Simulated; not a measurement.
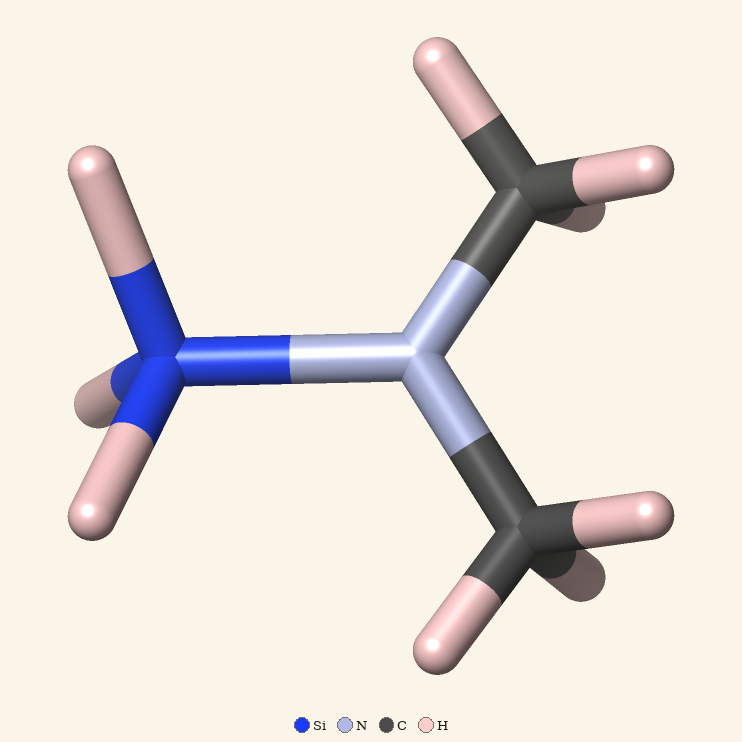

Rendered structure (stick style).

Give the formula.

C2H9NSi, 13 atoms: 2 carbon, 9 hydrogen, 1 nitrogen and 1 silicon.

How many bonds of each kind are drawn?

6 C–H, 3 Si–H, 2 C–N, 1 N–Si. Sticks follow a distance rule.

How many sets of symmetry-equivalent atoms are there?

8: 1 Si, 1 N, 2 C, 1 H, 2 H, 2 H, 2 H, 2 H.

What is the point group of this geometry?

Cs.

The parts below concern this one geometry. Atoms keep their numbers from picture to picture. Computed geometry: PBE0-D4/def2-TZVP optimisation.

**Vibrations**

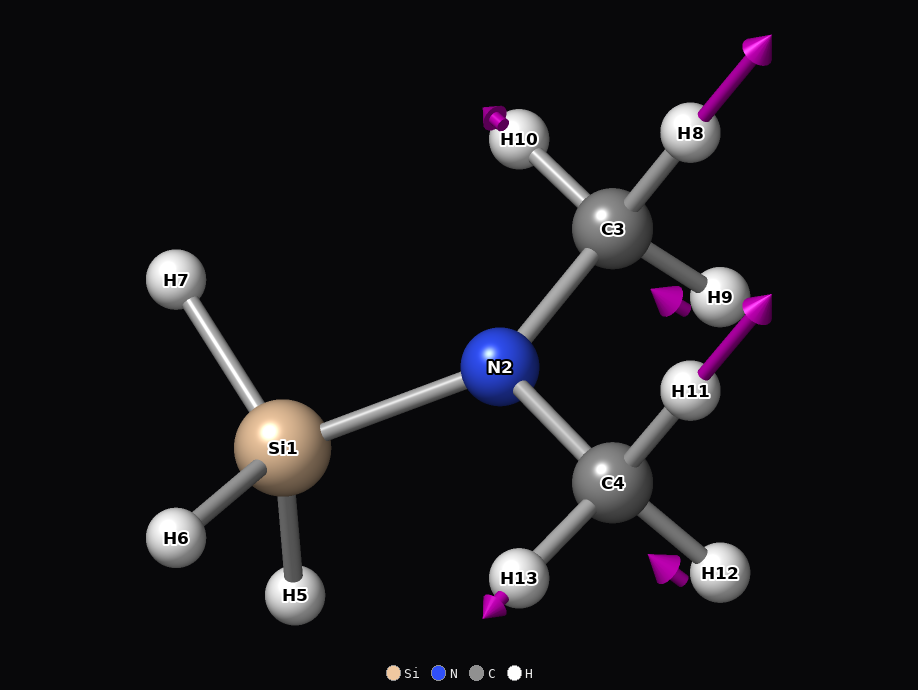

The arrows show one normal mode. Harmonic vibrations computed with RKS PBE0-D4/def2-TZVP at a stationary point of the same level.

What kind of motion is it?

Mostly in-phase stretching of 2 C–H bonds.

At what wavenumber does it lie?

3034 cm⁻¹; it is mode 30 of 33 counted from the lowest.

**Dipole moment**

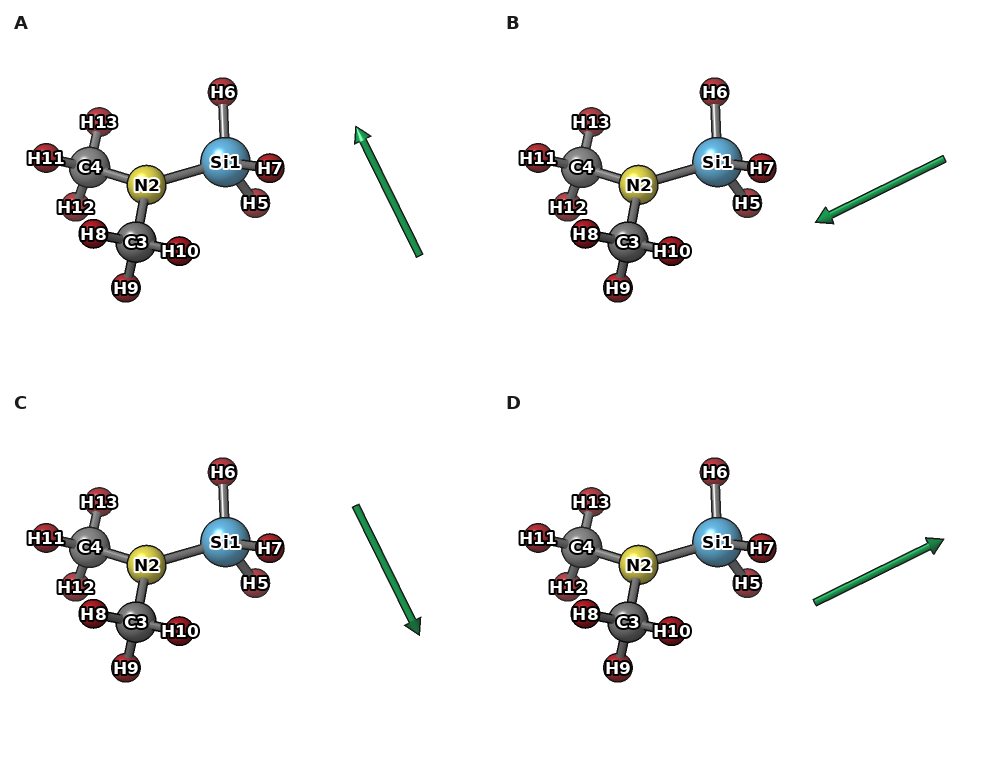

The same molecule four times, each with an arrow. Method: RKS PBE0-D4/def2-TZVP.

Which arrow points along the dipole moment, from the negative to the positive end?

B. The dipole moment is 1.02 D; it points from the side of H6, H7 to the side of H8, H11 (the outermost atoms at the two ends).

**Thermal motion**

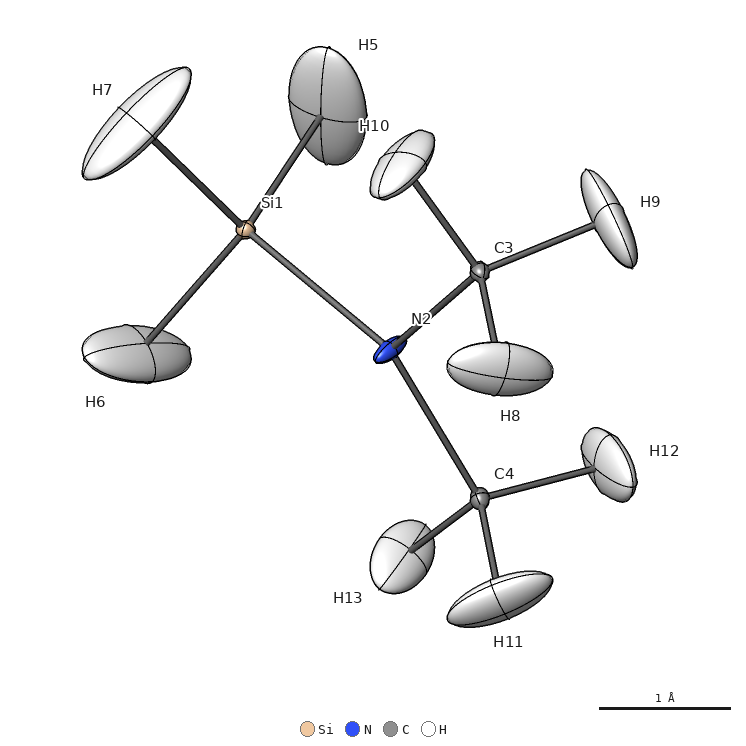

Displacement ellipsoids at the 50 % level, from the internal vibrations of the free molecule (harmonic, no overall translation or rotation; no half-axis is drawn under 0.075 Å). Vibrations computed with RKS PBE0-D4/def2-TZVP. Temperature: 298 K.

Which atom has the largest mean-square displacement?

H5, with U_eq = 0.0692 Å².

Does H5 move more along its bond or across it?

Across it: the root-mean-square amplitude is 0.089 Å along the bond and up to 0.396 Å across, since bending and torsion are softer than stretching.

List U_eq and the three principal root-mean-square amplitudes for each kind of atom.

```csv
atom,U_eq (Å²),rms amplitudes (Å)
Si1,0.00074,"0.020, 0.028, 0.032"
N2,0.0051,"0.032, 0.046, 0.111"
"C3, C4",0.0024,"0.038, 0.042, 0.063"
H5,0.0692,"0.089, 0.207, 0.396"
"H6, H7",0.0585,"0.089, 0.168, 0.373"
"H8, H11",0.0357,"0.090, 0.147, 0.278"
"H9, H12",0.0383,"0.081, 0.161, 0.287"
"H10, H13",0.0306,"0.080, 0.144, 0.254"
```

Wall time of the runs with 13 atoms in the input: PBE0-D4/def2-TZVP relaxation, 7.5 s; PBE0-D4/def2-TZVP vibrational analysis, 82 s. They ran on 8 threads of Arm Neoverse V1. Launch command: `dft run in.yaml --threads 8 --pin off --events-out ev --progress --plain --max-ram 19148MiB`. Each time covers all that its run computed. The hosts were shared, so the times are rough. The program was a development build.
